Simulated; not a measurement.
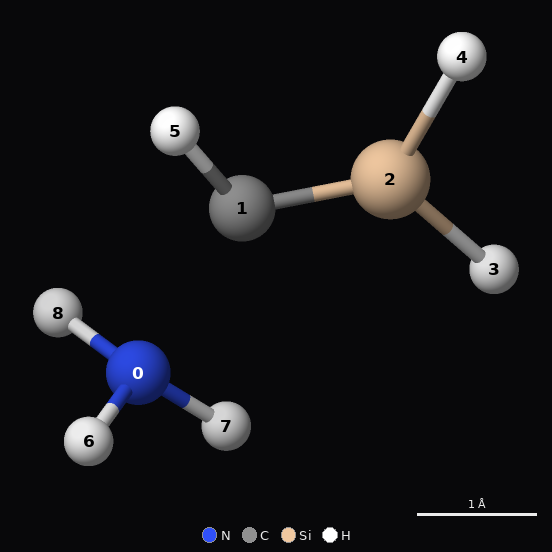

Starting geometry of the run. Atoms are numbered from 0, in the order of the input.

Input file:

```yaml
crystal:
  periodic: [false, false, false]
  atoms:
    - {symbol: N, position_ang: [0.620196, -0.934809, 0.776977]}
    - {symbol: C, position_ang: [-0.049210, 0.690690, -0.002246]}
    - {symbol: Si, position_ang: [-0.794582, 0.745168, -1.038955]}
    - {symbol: H, position_ang: [-1.204077, -0.429624, -1.723483]}
    - {symbol: H, position_ang: [-1.263683, 1.972194, -1.578168]}
    - {symbol: H, position_ang: [0.196906, 1.659717, 0.434898]}
    - {symbol: H, position_ang: [1.632694, -0.819905, 0.731735]}
    - {symbol: H, position_ang: [0.249080, -1.679448, 0.186905]}
    - {symbol: H, position_ang: [0.244398, -0.915350, 1.725026]}
basis:
  gaussian: {orbitals: def2-SVP}
total_charge: 1
hamiltonian: {xc: pbe, dispersion: d4}
relax: {f_tol: 0.03, max_steps: 250}
```

It was started with:

```sh
dft run in.yaml --threads 2 --pin off --events-out ev --progress --plain --max-ram 4352MiB
```

Output (its end):

```
874 factors; their error is unknown
mean field -10481.95490341 eV, -385.2047377763 hartree, gradient 2.2e-5 eV, S^2 0.000000; 1 other end points of the search recorded, 0 dependent functions left out
the calculation of the forces begins
reference -10481.95493480 eV, -385.2047389298 hartree; 16, 16 occupied and 60, 60 virtual orbitals, 874 factors
Total energy: -10482.07772636 eV, -385.2092514362 hartree
Atom 0 at     0.588494    -0.721630     0.753303 Å, force    -0.009733    -0.005980    -0.012982 eV/Å
Atom 1 at     0.080717     0.533751     0.164939 Å, force    -0.018727    -0.001344    -0.028730 eV/Å
Atom 2 at    -0.931800     0.693211    -1.236251 Å, force     0.007201    -0.001133     0.010518 eV/Å
Atom 3 at    -1.380868    -0.519130    -1.980530 Å, force     0.000981    -0.005687     0.000460 eV/Å
Atom 4 at    -1.328311     2.060662    -1.659707 Å, force    -0.001393    -0.003457    -0.001597 eV/Å
Atom 5 at     0.421475     1.416771     0.726293 Å, force     0.016157     0.016299     0.024040 eV/Å
Atom 6 at     1.629054    -0.758889     0.769670 Å, force     0.009312     0.002835     0.004449 eV/Å
Atom 7 at     0.275455    -1.564813     0.236358 Å, force    -0.004554    -0.003604    -0.007346 eV/Å
Atom 8 at     0.277505    -0.851300     1.738613 Å, force     0.000758     0.002072     0.011189 eV/Å
Dipole moment:     0.411669    -0.650681     0.512472 e Å
```

Cost: the run behind this (9 atoms in its input) took 9 s of wall time on 2 threads of Arm Neoverse V2. The host was shared, and the program was a development build.
